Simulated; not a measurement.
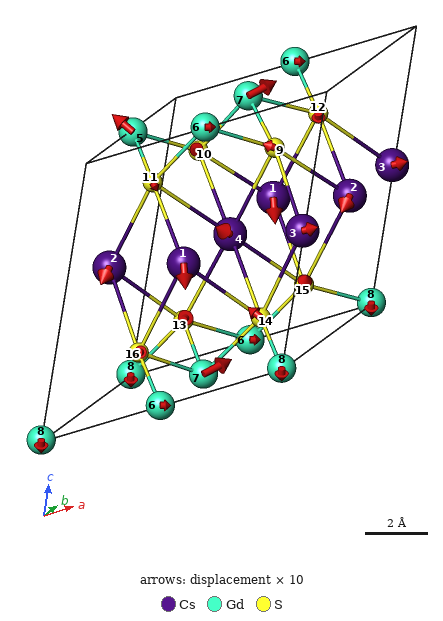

A relaxation of solid CsGdS2 (a generated structure, set up in P1). The starting structure is drawn; red arrows show the displacements, 10 times their true length.

The picture is a ball-and-stick view of the cell of the calculation, reduced to other axes, seen slightly off an axis. Lengths and directions refer to the drawn axes.

Theory: DFT PBEsol+U, scalar-relativistic, plane waves, PAW.

Input file:
```yaml
crystal:
  lattice:
    - [-8.1674794941, 0.0, 0.0]
    - [-4.0837397471, -7.0732447268, 0.0]
    - [-4.0837397471, -2.3577482423, 7.9368893755]
  atoms:
    - { symbol: Cs, position: [1.0026905247, 0.989675092, 0.5125585546] }
    - { symbol: Cs, position: [0.5059858889, 0.987258349, 0.5072956076] }
    - { symbol: Cs, position: [1.0043579792, 0.5031232791, 0.5020836959] }
    - { symbol: Cs, position: [0.5089947048, 0.4915973555, 0.4964841121] }
    - { symbol: Gd, position: [0.4982826926, 0.4982698292, -0.006658781], spin: 7.68 }
    - { symbol: Gd, position: [-0.0004219292, 0.5025903709, 0.0037448547], spin: 7.68 }
    - { symbol: Gd, position: [0.4951092923, 0.0152676561, 0.0006758256], spin: 7.68 }
    - { symbol: Gd, position: [0.995165991, 0.9971145477, 0.0082167582], spin: 7.68 }
    - { symbol: S, position: [0.2306817643, 0.2233784225, 0.813643563] }
    - { symbol: S, position: [0.7363712596, 0.2224652573, 0.8142056996] }
    - { symbol: S, position: [0.2284453395, 0.7259333401, 0.8211023322] }
    - { symbol: S, position: [0.7228933567, 0.727047651, 0.8218794276] }
    - { symbol: S, position: [0.7633371776, 0.7780363962, 0.1873249041] }
    - { symbol: S, position: [0.2700531366, 0.7699902469, 0.182592465] }
    - { symbol: S, position: [0.7797445794, 0.26975466, 0.183359297] }
    - { symbol: S, position: [0.2660226996, 0.2751048205, 0.1887951734] }
basis:
  ecutwfc: 420
  xc_grid: 2
kpoints:
  mp_grid: { grid: [2, 2, 2], shift: [0.0, 0.0, 0.0] }
hamiltonian:
  xc: pbesol
  hubbard: { sites: [{ species: Gd, l: f, u_eff: 6.0 }] }
scf:
  occupations: { method: gaussian, width: 0.02 }
  lower_state_search: "off"
output:
  forces: true
  stress: false
  eigenvalues: true
  populations: true
  hubbard: { sites: [{ species: Gd, l: f }] }
magnetization:
  spin_polarized: true
relax:
  adjacent_minimum: "off"
  f_tol: 0.03
  max_steps: 25
```

Run as
```bash
dft run input.yaml --threads 8 --pin off --max-ram 14336MiB --backend cpu --events-out ev --progress --plain --runs-dir out
```

Question: Describe the change and its energy.

Answer: Over 2 accepted moves (3 points after the start) the energy falls by 9.7 meV per atom. Largest force component: 0.7 eV/Å at the start, 0.0024 eV/Å at the end. The line search rejected the trial step at point 1 of the run. The atom that moves furthest is Gd7 (0.12 Å roughly along [2 1 0]). Largest moves by element: Gd 0.12 Å, Cs 0.09 Å, S 0.07 Å. The cell stays as it was. Some distances before and after: Cs4–S11 3.537 → 3.435 Å, Gd5–S11 2.689 → 2.778 Å, Gd5–S15 2.868 → 2.780 Å, Cs2–S15 3.522 → 3.434 Å. Among the angles between lasting bonds that change: S9–Gd7–S13 175.3° → 180.0°, S12–Gd7–S14 81.1° → 85.4°, S10–Gd7–S16 89.7° → 85.5°. The space group (tolerance 0.01 Å) goes from P1 (No. 1) to R-3m (No. 166). The run took 42 s on 8 threads of Arm Neoverse V2, with other jobs on the host, peak memory 2.6 GiB.
